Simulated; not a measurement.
Input file:

```
crystal:
  periodic: [false, false, false]
  atoms:
    - {symbol: C, position_ang: [-1.560985, 4.772568, -1.206038]}
    - {symbol: C, position_ang: [-1.179013, 3.325157, -1.063676]}
    - {symbol: C, position_ang: [-1.718502, 2.360925, -1.946274]}
    - {symbol: C, position_ang: [-1.389743, 1.014272, -1.848750]}
    - {symbol: C, position_ang: [-0.497804, 0.583955, -0.849957]}
    - {symbol: C, position_ang: [0.040245, 1.553770, 0.032256]}
    - {symbol: C, position_ang: [-0.291054, 2.909036, -0.066097]}
    - {symbol: C, position_ang: [0.878986, -0.749488, 0.539543]}
    - {symbol: C, position_ang: [1.465908, -1.962443, 0.985265]}
    - {symbol: C, position_ang: [2.369135, -2.067891, 2.071528]}
    - {symbol: C, position_ang: [2.888627, -3.297847, 2.430612]}
    - {symbol: C, position_ang: [2.524192, -4.463678, 1.717253]}
    - {symbol: C, position_ang: [1.644452, -4.387319, 0.653661]}
    - {symbol: C, position_ang: [1.090533, -3.143920, 0.255308]}
    - {symbol: C, position_ang: [-0.290942, -1.983981, -1.179068]}
    - {symbol: C, position_ang: [-0.006503, -0.741541, -0.547379]}
    - {symbol: "N", position_ang: [0.226523, -3.129830, -0.803615]}
    - {symbol: S, position_ang: [1.130791, 0.843139, 1.211692]}
    - {symbol: H, position_ang: [-1.074930, 5.397714, -0.443482]}
    - {symbol: H, position_ang: [-1.275606, 5.162549, -2.197242]}
    - {symbol: H, position_ang: [-2.651334, 4.906682, -1.111510]}
    - {symbol: H, position_ang: [-2.413645, 2.688637, -2.725844]}
    - {symbol: H, position_ang: [-1.822629, 0.290800, -2.545527]}
    - {symbol: H, position_ang: [0.137751, 3.638505, 0.627360]}
    - {symbol: H, position_ang: [2.650685, -1.164507, 2.622204]}
    - {symbol: H, position_ang: [3.585506, -3.370800, 3.270328]}
    - {symbol: H, position_ang: [2.942457, -5.430327, 2.012386]}
    - {symbol: H, position_ang: [1.345293, -5.271357, 0.085041]}
    - {symbol: H, position_ang: [-0.981380, -2.007906, -2.033927]}
basis:
  gaussian: {orbitals: def2-SVP}
hamiltonian: {xc: pbe0}
output: {forces: true, orbitals: {seedname: orbitals}}
```

Launched as:

```sh
dft run input.yaml --threads 8 --pin off --max-ram 20880MiB --events-out events.jsonl --progress --plain --runs-dir runs
```

Geometry: r2SCAN-D4/def2-SVP.

Computed with isolated molecule in a Gaussian basis; Kohn-Sham density functional theory, functional PBE0.

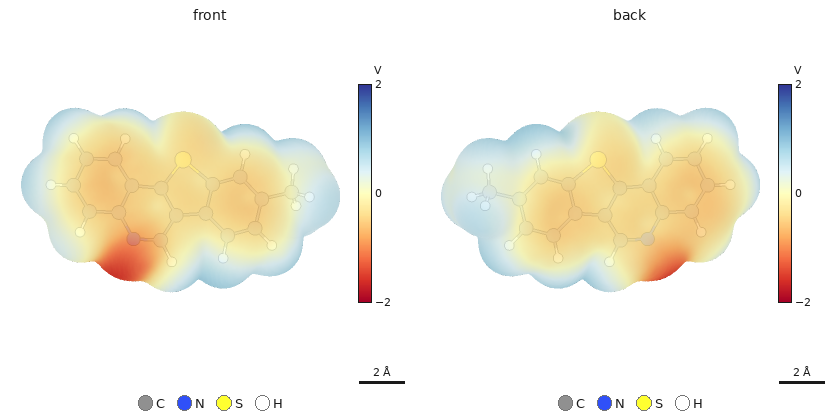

C₁₆H₁₁NS. The electrostatic potential painted on the density surface at 0.001 e/bohr³, seen from the front and from behind; the colour scale runs from red (negative) to blue (positive).

Which sites attract a positive test charge, and which a negative one?

A positive charge is drawn to the negative regions and a negative charge to the positive ones. The most negative region (about −1.5 V, or −35 kcal/mol for a unit charge) lies over N17, the most positive (about +0.8 V, or +18 kcal/mol for a unit charge) over H23, H24 and H29. N17 is a likely acceptor of a hydrogen bond.

The run behind this (29 atoms in its input) took 11 s of wall time on 8 threads of Intel Xeon Platinum 8259CL (Skylake/Cascade Lake). The host was shared, and the program was a development build.
